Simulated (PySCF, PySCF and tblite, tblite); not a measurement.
**ethyl formate (C₃H₆O₂): a path driven as rotation about a bond, and NMR exchange**

How fast is rotation about a bond in ethyl formate (C₃H₆O₂) (`CCOC=O`), and when do the exchanging lines merge?

Programs: PySCF 2.14.0 with density-fitted response routines of our own, and tblite 0.8.0. All values are computed, except where a source is named. Atoms count from 0 throughout.

### Step 1. The starting structure

11 atoms, charge 0, multiplicity 1; geometry from: force field or distance geometry start.

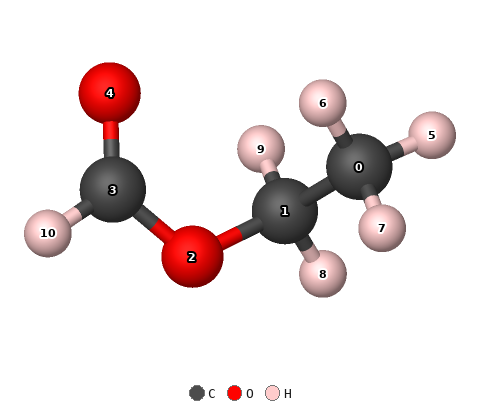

The starting geometry (carbon dark grey, oxygen red, hydrogen pink), atoms numbered.

### Step 2. GFN2-xTB relaxation, start minimum

Job settings and geometry (Å):

```
{"job": {"xc": "GFN2-xTB", "basis": "xTB", "kind": "relax"}, "charge": 0, "multiplicity": 1}
C     -1.205000     0.628700    -0.086100
C     -0.355900    -0.548000    -0.490000
O      1.023700    -0.143800    -0.634900
C      1.764200    -0.145700     0.482400
O      1.397200    -0.469500     1.618600
H     -2.270600     0.339400    -0.021600
H     -0.901600     1.042100     0.878100
H     -1.110000     1.444300    -0.813500
H     -0.676800    -0.945200    -1.447500
H     -0.443300    -1.372400     0.247600
H      2.783500     0.172800     0.241100
```

Launch:

```bash
$ OMP_NUM_THREADS=1 python ens_run.py task.json out
```

The driver reads the study from task.json and runs its stages one after another.

The program printed:

```text
step      E/eV     max force
  0    -479.11669    3.165
  1    -479.14930    3.815
  2    -479.21890    0.433
  3    -479.22386    0.231
  4    -479.22894    0.236
  5    -479.23112    0.213
  6    -479.23279    0.092
  7    -479.23325    0.054
  8    -479.23350    0.046
  9    -479.23361    0.028
 10    -479.23369    0.022
 11    -479.23374    0.022
 12    -479.23380    0.021
 13    -479.23385    0.019
 14    -479.23389    0.017
 15    -479.23392    0.015
 16    -479.23394    0.009
 17    -479.23396    0.011
 18    -479.23398    0.015
 19    -479.23400    0.021
 20    -479.23403    0.019
 21    -479.23405    0.013
 22    -479.23406    0.013
 23    -479.23408    0.016
 24    -479.23410    0.019
 25    -479.23412    0.014
 26    -479.23413    0.009
 27    -479.23414    0.008
 28    -479.23414    0.007
 29    -479.23415    0.007
 30    -479.23415    0.004
 31    -479.23415    0.007
 32    -479.23416    0.007
 33    -479.23416    0.008
 34    -479.23417    0.007
 35    -479.23417    0.007
 36    -479.23418    0.008
 37    -479.23418    0.006
 38    -479.23418    0.004
 39    -479.23418    0.004
 40    -479.23418    0.006
 41    -479.23419    0.008
 42    -479.23419    0.008
 43    -479.23420    0.007
 44    -479.23420    0.005
 45    -479.23420    0.006
 46    -479.23421    0.006
 47    -479.23421    0.004
 48    -479.23421    0.002
```

Relaxing gained 0.118 eV and moved the atoms by 0.03 Å on average (rms).

### Step 3. Relaxed scan, rotation

Job settings and geometry (Å):

```
{"job": {"xc": "GFN2-xTB", "basis": "xTB", "coordinate": [["t", [4, 3, 2, 1], 0.5], ["t", [10, 3, 2, 1], 0.5]], "kind": "drive"}, "charge": 0, "multiplicity": 1}
C     -1.219300     0.643310    -0.083342
C     -0.356811    -0.546145    -0.478471
O      1.019866    -0.167579    -0.614124
C      1.752286    -0.158756     0.482869
O      1.401688    -0.450047     1.587844
H     -2.261597     0.340003    -0.045990
H     -0.924143     1.008340     0.897372
H     -1.108457     1.446262    -0.807979
H     -0.643254    -0.934074    -1.457781
H     -0.431182    -1.336710     0.275002
H      2.776328     0.158066     0.218636
```

The program printed:

```text
point  coordinate     E/eV
  0    -75.000     -479.19472
  1    -60.500     -479.08550
  2    -45.800     -478.92901
  3    -30.700     -478.75626
  4    -15.200     -478.60960
  5      0.600     -478.53915
  6     16.300     -478.56407
  7     31.600     -478.65029
  8     46.700     -478.76372
  9     61.600     -478.90395
 10     76.300     -478.98513
 11     90.800     -479.01966
```

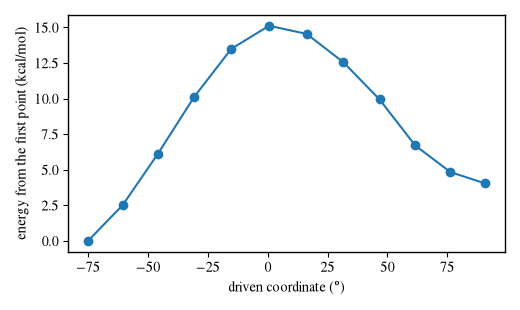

Energy along the scan.

### Step 4. Nudged elastic band, leg 1

Changed since step 3:

```diff
@@ -1,2 +1,2 @@
-{"job": {"xc": "GFN2-xTB", "basis": "xTB", "coordinate": [["t", [4, 3, 2, 1], 0.5], ["t", [10, 3, 2, 1], 0.5]], "kind": "drive"}, "charge": 0, "multiplicity": 1}
+{"job": {"xc": "GFN2-xTB", "basis": "xTB", "kind": "neb"}, "charge": 0, "multiplicity": 1}
 C     -1.219300     0.643310    -0.083342
```

The program printed:

```text
image   E - E0 / eV
  0       0.0000
  1       0.2517
  2       0.6964
  3       0.4134
  4       0.2880
  5       0.2224
  6       0.2093
```

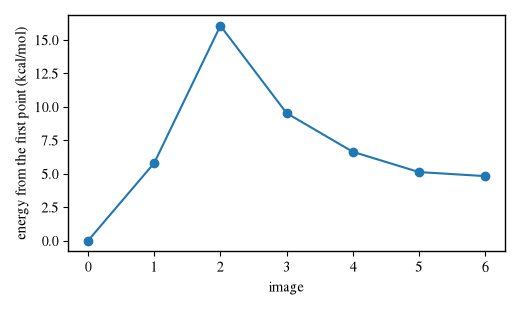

Energy along the band.

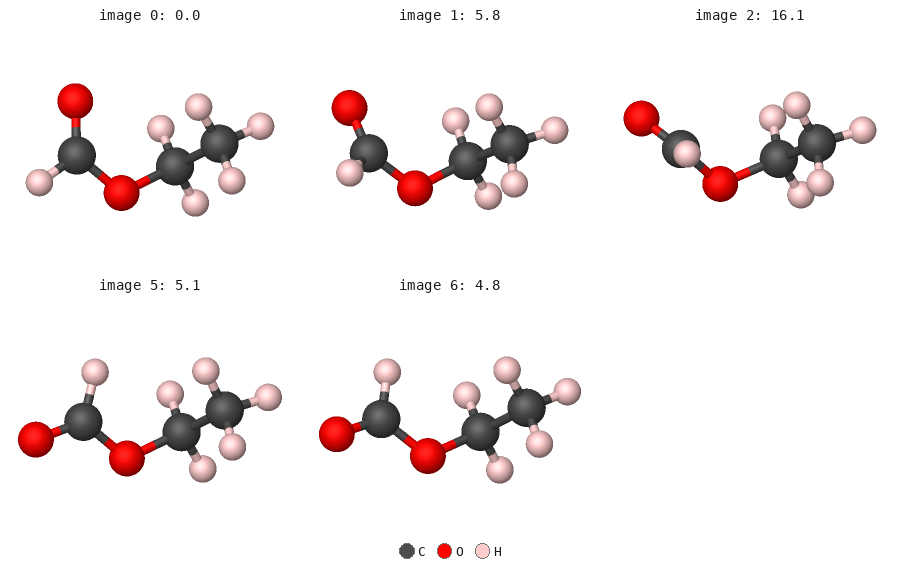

Images along the band, with energies in kcal/mol.

### Step 5. Saddle search, leg 1

Job settings and geometry (Å):

```
{"job": {"xc": "GFN2-xTB", "basis": "xTB", "kind": "saddle"}, "charge": 0, "multiplicity": 1}
C     -1.073154     0.705693    -0.134804
C     -0.442960    -0.650102    -0.427673
O      0.977470    -0.595630    -0.556573
C      1.697087    -0.180820     0.509578
O      2.209263    -0.906012     1.299798
H     -2.154635     0.613315    -0.181581
H     -0.797404     1.057112     0.857190
H     -0.752052     1.438751    -0.870862
H     -0.781420    -1.031945    -1.393030
H     -0.706024    -1.372712     0.355502
H      1.823829     0.922350     0.542456
```

The program printed:

```text
step      E/eV     max force
  0    -478.53781   0.0380
  1    -478.53840   0.1019
  2    -478.53840   0.0189
  3    -478.53848   0.0433
  4    -478.53849   0.0024
lowest wavenumbers (cm-1): -265.1 77.3 221.7 255.1 390.4 614.5
```

Point group C1; 1 imaginary mode, 265i cm⁻¹, carried by H10, O4, C3, O2. Steps downhill from it reached both ends.

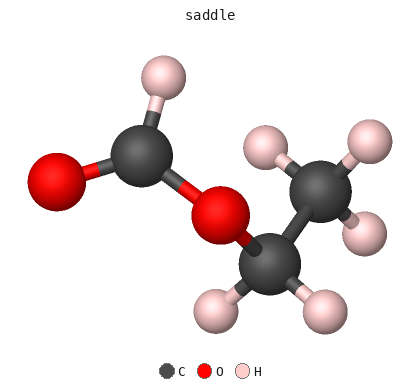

The saddle point.

### Step 6. DFT refinement, start: PBE0-D3(BJ)/def2-SVP

Job settings and geometry (Å):

```
{"job": {"xc": "PBE0", "basis": "def2-SVP", "kind": "refine"}, "charge": 0, "multiplicity": 1}
C     -1.219300     0.643310    -0.083342
C     -0.356811    -0.546145    -0.478471
O      1.019866    -0.167579    -0.614124
C      1.752286    -0.158756     0.482869
O      1.401688    -0.450047     1.587844
H     -2.261597     0.340003    -0.045990
H     -0.924143     1.008340     0.897372
H     -1.108457     1.446262    -0.807979
H     -0.643254    -0.934074    -1.457781
H     -0.431182    -1.336710     0.275002
H      2.776328     0.158066     0.218636
```

The program printed:

```text
step      E/eV     max force
  0     -7289.56118   0.8123
  1     -7289.57941   0.2746
  2     -7289.57966   0.1325
  3     -7289.58028   0.0708
  4     -7289.58042   0.0281
  5     -7289.58043   0.0022
```

Run time: 29 s. Hardware: 1 thread of Intel Xeon Platinum 8488C, shared host; peak memory 0.52 GiB.

Gain 0.019 eV; displacement 0.02 Å root mean square.

**DFT refinement, saddle of leg 1: PBE0-D3(BJ)/def2-SVP**

Job settings and geometry (Å):

```
{"job": {"xc": "PBE0", "basis": "def2-SVP", "kind": "refine"}, "charge": 0, "multiplicity": 1}
C     -1.086516     0.711717    -0.147104
C     -0.438512    -0.639912    -0.420267
O      0.979942    -0.564927    -0.562101
C      1.707357    -0.193157     0.514572
O      2.231982    -0.950019     1.265285
H     -2.166907     0.602997    -0.184645
H     -0.809373     1.086571     0.835719
H     -0.780839     1.434617    -0.899551
H     -0.778750    -1.042844    -1.376367
H     -0.684471    -1.353379     0.376479
H      1.826087     0.908336     0.597979
```

The program printed:

```text
step      E/eV     max force
  0     -7288.93529   0.8166
  1     -7288.95255   0.2922
  2     -7288.95380   0.0276
  3     -7288.95376   0.0985
  4     -7288.95381   0.0385
  5     -7288.95369   0.0903
  6     -7288.95388   0.0435
  7     -7288.95390   0.0188
  8     -7288.95389   0.0282
  9     -7288.95386   0.0437
 10     -7288.95387   0.0273
 11     -7288.95387   0.0255
 12     -7288.95389   0.0217
 13     -7288.95389   0.0054
```

Wall time 67 s (1 thread of Intel Xeon Platinum 8488C, shared host); peak memory 0.52 GiB.

Relaxing gained 0.019 eV and moved the atoms by 0.07 Å on average (rms).

**DFT refinement, end: PBE0-D3(BJ)/def2-SVP**

Job settings and geometry (Å):

```
{"job": {"xc": "PBE0", "basis": "def2-SVP", "kind": "refine"}, "charge": 0, "multiplicity": 1}
C     -1.069755     0.828956    -0.364713
C     -0.442004    -0.558583    -0.330641
O      0.970009    -0.484647    -0.468340
C      1.713328    -0.370777     0.620954
O      2.895047    -0.226370     0.603361
H     -2.151151     0.743910    -0.307482
H     -0.717124     1.426062     0.473527
H     -0.801850     1.335534    -1.287899
H     -0.788767    -1.159335    -1.174449
H     -0.696645    -1.071272     0.605964
H      1.126041    -0.439204     1.566413
```

The program printed:

```text
step      E/eV     max force
  0     -7289.35951   0.8611
  1     -7289.38164   0.0993
  2     -7289.38222   0.0926
  3     -7289.38219   0.0511
  4     -7289.38246   0.0196
  5     -7289.38252   0.0289
  6     -7289.38256   0.0105
```

It took 34 s on 1 thread of Intel Xeon Platinum 8488C, shared host; peak memory 0.51 GiB.

Gain 0.023 eV; displacement 0.09 Å root mean square.

### Step 7. Shieldings, start: revPBE/pcSseg-1

Job settings and geometry (Å):

```
{"job": {"kind": "nmr", "xc": "revPBE", "basis": "pcSseg-1", "pop": false}, "charge": 0, "multiplicity": 1}
C     -1.208134     0.635859    -0.078838
C     -0.356571    -0.546936    -0.478498
O      1.019288    -0.180055    -0.626404
C      1.755800    -0.150808     0.479751
O      1.375873    -0.406487     1.586775
H     -2.268472     0.342955    -0.051649
H     -0.928001     0.995880     0.921276
H     -1.097009     1.460471    -0.798438
H     -0.649047    -0.938912    -1.462373
H     -0.431677    -1.354841     0.264967
H      2.793374     0.145543     0.217467
```

The program printed:

```text
coarse grid: 9152 points
cycle   1  E = -268.0468592446  dE =  6.048e-01  |g| = 9.373e-01  |ddm| = 2.804e+00
cycle   2  E = -267.2351001361  dE =  8.118e-01  |g| = 2.183e+00  |ddm| = 2.297e+00
cycle   3  E = -268.1532117100  dE = -9.181e-01  |g| = 5.421e-01  |ddm| = 1.978e+00
cycle   4  E = -268.2083763263  dE = -5.516e-02  |g| = 1.653e-01  |ddm| = 4.320e-01
cycle   5  E = -268.2125851037  dE = -4.209e-03  |g| = 5.571e-02  |ddm| = 1.071e-01
cycle   6  E = -268.2132428885  dE = -6.578e-04  |g| = 1.397e-02  |ddm| = 4.257e-02
cycle   7  E = -268.2132852214  dE = -4.233e-05  |g| = 3.178e-03  |ddm| = 1.119e-02
cycle   8  E = -268.2132874684  dE = -2.247e-06  |g| = 8.787e-04  |ddm| = 3.308e-03
final grid: 88272 points
cycle   9  E = -268.2795673817  dE =  4.071e-06  |g| = 2.145e-02  |ddm| = 3.061e-02
cycle  10  E = -268.2793054253  dE =  2.620e-04  |g| = 4.355e-02  |ddm| = 3.400e-02
cycle  11  E = -268.2796455391  dE = -3.401e-04  |g| = 5.142e-03  |ddm| = 2.384e-02
cycle  12  E = -268.2796504975  dE = -4.958e-06  |g| = 1.054e-03  |ddm| = 3.274e-03
cycle  13  E = -268.2796506941  dE = -1.966e-07  |g| = 3.414e-04  |ddm| = 8.937e-04
cycle  14  E = -268.2796507213  dE = -2.715e-08  |g| = 4.610e-05  |ddm| = 2.880e-04
cycle  15  E = -268.2796507217  dE = -4.414e-10  |g| = 1.639e-05  |ddm| = 4.930e-05
converged SCF energy = -268.2796507217

GIAO shielding tensors (ppm)
atom      isotropic    diamagn.    paramagn.     s11        s22        s33       span
  0 C      164.080     248.609     -84.529    145.294    167.129    179.817     34.523
  1 C      118.780     246.931    -128.152     77.867    119.171    159.301     81.434
  2 O       94.280     399.106    -304.827    -77.461    148.800    211.500    288.961
  3 C       22.149     248.426    -226.277    -76.514     66.162     76.798    153.312
  4 O     -101.324     402.536    -503.860   -369.261   -225.337    290.626    659.887
  5 H       30.417      29.228       1.189     26.882     27.611     36.757      9.875
  6 H       29.621      31.018      -1.397     25.308     29.517     34.038      8.730
  7 H       30.178      30.035       0.143     26.761     28.227     35.546      8.785
  8 H       27.744      29.954      -2.210     22.841     27.830     32.560      9.719
  9 H       26.479      31.306      -4.826     23.192     26.492     29.753      6.561
 10 H       23.399      26.785      -3.386     19.032     23.279     27.885      8.853
```

It took 14 s on 1 thread of Intel Xeon Platinum 8488C, shared host; peak memory 0.46 GiB.

Key values: HOMO -6.45 eV, LUMO -0.86 eV; dipole 1.92 D.

(Continued in part 2 of 2.)
